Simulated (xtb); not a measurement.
# GFN0-xTB run of BSiAsH6O (SMILES [SiH3]OB[AsH2])

Aim: the vertical singlet–triplet gap of BSiAsH6O at GFN0-xTB, from 2 runs. 

Program for the calculation: xtb 6.7.1.

18 further runs of the same task are left out: 18 set aside as unsound or not needed.

## 1. The structure to begin with

BSiAsH6O: 10 atoms, total charge 0, spin state singlet. As SMILES, `[SiH3]OB[AsH2]`. Geometry: a GFN2-xTB relaxation, a rough one for these elements and not checked as a minimum. This is one conformer, not always the lowest.

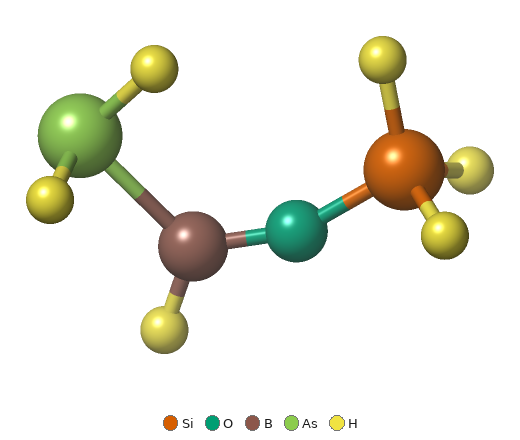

The structure, seen from a chosen angle (silicon orange, oxygen teal, boron brown, arsenic green, hydrogen yellow).

## 2. Energy and gradient at GFN0-xTB

in.coord reads:

```
$coord angs
    -1.0777300     1.0928200    -0.8652800  Si
    -0.6313700    -0.3903800    -0.4130000  O
     0.0582400    -1.2862600     0.2470400  B
     1.3447600    -0.8492100     1.7710900  As
    -0.5316600     1.2150500    -2.2160900  H
    -2.5365500     1.0489600    -0.7939300  H
    -0.5333300     2.1285300     0.0228300  H
    -0.0825200    -2.4224600    -0.0654900  H
     1.4660600     0.6125900     1.4266600  H
     2.5240900    -1.1496400     0.8861600  H
$end
```

Started as:

```sh
xtb in.coord --gfn 0 --grad > run.log
```

The log of the run:

```text
* xtb version 6.7.1
[...]
          :  # basis functions                  40          :
[...]
          :  # electrons                        24          :
[...]
 Zeroth order Hamiltonian       ...        0 min,  0.000 sec ( 10.676%)
[...]
         ::                     SUMMARY                     ::
         :::::::::::::::::::::::::::::::::::::::::::::::::::::
         :: total energy             -12.269717272452 Eh    ::
         :: gradient norm              0.026607734199 Eh/a0 ::
         :: HOMO-LUMO gap              4.035570447816 eV    ::
         ::.................................................::
         :: H0 energy                -12.293698645060 Eh    ::
         :: repulsion energy           0.101038165904 Eh    ::
         :: electrostat energy        -0.068194172962 Eh    ::
         :: -> Gsolv                   0.000000000000 Eh    ::
         ::    -> Gsasa                0.000000000000 Eh    ::
         ::    -> Gshift               0.000000000000 Eh    ::
         :: dispersion energy         -0.002496356071 Eh    ::
         :: short-range corr.         -0.006366264263 Eh    ::
         :: add. restraining           0.000000000000 Eh    ::
         :: total charge               0.000000000000 e     ::
         :::::::::::::::::::::::::::::::::::::::::::::::::::::
[...]
        12        2.0000           -0.3919632             -10.6659 (HOMO)
        13                         -0.2436588              -6.6303 (LUMO)
[...]
     #   Z          covCN         q      C6AA      α(0)
     1  14 Si       3.548     0.595   135.716    21.659
     2   8 O        1.561    -0.503    22.861     6.463
     3   5 B        2.690     0.038    35.678     9.768
     4  33 As       2.890    -0.063   238.704    28.073
     5   1 H        0.919    -0.086     5.097     3.531
     6   1 H        0.919    -0.084     5.024     3.505
     7   1 H        0.917    -0.098     5.490     3.665
     8   1 H        0.933     0.093     1.852     2.128
     9   1 H        0.971     0.058     2.211     2.324
    10   1 H        0.971     0.050     2.319     2.380
[...]
     #   Z sym  total        # sym  WBO       # sym  WBO       # sym  WBO
 ---------------------------------------------------------------------------
     1  14 Si   3.923 --     2 O    1.165     5 H    0.892     7 H    0.892
                             6 H    0.891
     2   8 O    2.458 --     3 B    1.216     1 Si   1.165
     3   5 B    3.030 --     2 O    1.216     4 As   0.883     8 H    0.857
     4  33 As   2.890 --     9 H    0.966    10 H    0.964     3 B    0.883
     5   1 H    0.911 --     1 Si   0.892
     6   1 H    0.911 --     1 Si   0.891
     7   1 H    0.910 --     1 Si   0.892
     8   1 H    0.905 --     3 B    0.857
     9   1 H    0.974 --     4 As   0.966
    10   1 H    0.975 --     4 As   0.964
 ---------------------------------------------------------------------------
[...]
          | TOTAL ENERGY              -12.269717272452 Eh   |
          | GRADIENT NORM               0.026607734199 Eh/α |
          | HOMO-LUMO GAP               4.035570447816 eV   |
           -------------------------------------------------
[...]
```

Standard error:

```text
normal termination of xtb
```

Wall time 0.03 s (1 thread of Intel Xeon Platinum 8488C (Sapphire Rapids), shared host).

## 3. The triplet at the same level

.CHRG reads:

```
0
```

.UHF reads:

```
2
```

struc.tmol reads:

```
$coord
     -2.036614536293      2.065130503514     -1.635142221116  si
     -1.193116383305     -0.737711284531     -0.780456889470  o
      0.110057649498     -2.430679125061      0.466837941828  b
      2.541228103352     -1.604774322293      3.346875042063  as
     -1.004691791419      2.296111727727     -4.187803167522  h
     -4.793384801419      1.982247115687     -1.500310262124  h
     -1.007847634047      4.022338748050      0.043142447425  h
     -0.155940199804     -4.577785947861     -0.123758163902  h
      2.770451882269      1.157627326685      2.695996672959  h
      4.769838813907     -2.172504741915      1.674599702598  h
$end
```

Started as:

```sh
xtb struc.tmol --gfn 0 --grad --json | tee xtb.out
```

The log of the run, cut to the lines that bear on the results:

```text
* xtb version 6.7.1
[...]
          :  # basis functions                  40          :
[...]
          :  # electrons                        24          :
[...]
 Zeroth order Hamiltonian       ...        0 min,  0.000 sec ( 10.909%)
[...]
         ::                     SUMMARY                     ::
         :::::::::::::::::::::::::::::::::::::::::::::::::::::
         :: total energy             -12.121412944983 Eh    ::
         :: gradient norm              0.072825925045 Eh/a0 ::
         :: HOMO-LUMO gap              0.486135168592 eV    ::
         ::.................................................::
         :: H0 energy                -12.145394317588 Eh    ::
         :: repulsion energy           0.101038165901 Eh    ::
         :: electrostat energy        -0.068194172962 Eh    ::
         :: -> Gsolv                   0.000000000000 Eh    ::
         ::    -> Gsasa                0.000000000000 Eh    ::
         ::    -> Gshift               0.000000000000 Eh    ::
         :: dispersion energy         -0.002496356071 Eh    ::
         :: short-range corr.         -0.006366264263 Eh    ::
         :: add. restraining           0.000000000000 Eh    ::
         :: total charge              -0.000000000000 e     ::
         :::::::::::::::::::::::::::::::::::::::::::::::::::::
[...]
        13        0.9999           -0.2436588              -6.6303 (HOMO)
        14        0.0001           -0.2257936              -6.1442 (LUMO)
[...]
          | TOTAL ENERGY              -12.121412944983 Eh   |
          | GRADIENT NORM               0.072825925045 Eh/α |
          | HOMO-LUMO GAP               0.486135168592 eV   |
           -------------------------------------------------
[...]
```

Standard error:

```text
normal termination of xtb
```

Wall time 0.03 s (1 thread of Intel Xeon Platinum 8488C (Sapphire Rapids), shared host).

## 4. Outcome

At GFN0-xTB:

| quantity | value |
| --- | --- |
| singlet: total energy | -12.26972 Eh |
| singlet: dipole moment | 2.69 D |
| singlet: HOMO energy | -10.67 eV |
| singlet: LUMO energy | -6.63 eV |
| singlet: HOMO–LUMO gap | 4.04 eV |
| singlet: dispersion energy | -6.55 kJ/mol |
| singlet: largest force on an atom | 0.947 eV/Å |
| singlet: mean polarisability (D4 model) | 83.5 bohr³ |
| triplet: total energy | -12.12141 Eh |
| triplet: dipole moment | 1.58 D |
| triplet: HOMO energy (partly filled) | -6.63 eV |
| triplet: LUMO energy | -6.14 eV |
| triplet: dispersion energy | -6.55 kJ/mol |
| triplet: largest force on an atom | 1.884 eV/Å |
| triplet: mean polarisability (D4 model) | 83.5 bohr³ |
| vertical energy of the triplet above the singlet | 4.036 eV |

**Reading.** The method runs without spin polarisation, so open shells lack the exchange term that lowers high spin: such gaps come out too high and can have the wrong sign. The largest force (singlet) is 0.95 eV/Å: the shape isn't a stationary point for this species at this level. At this shape the triplet lies 4.04 eV (93 kcal/mol) above the singlet.
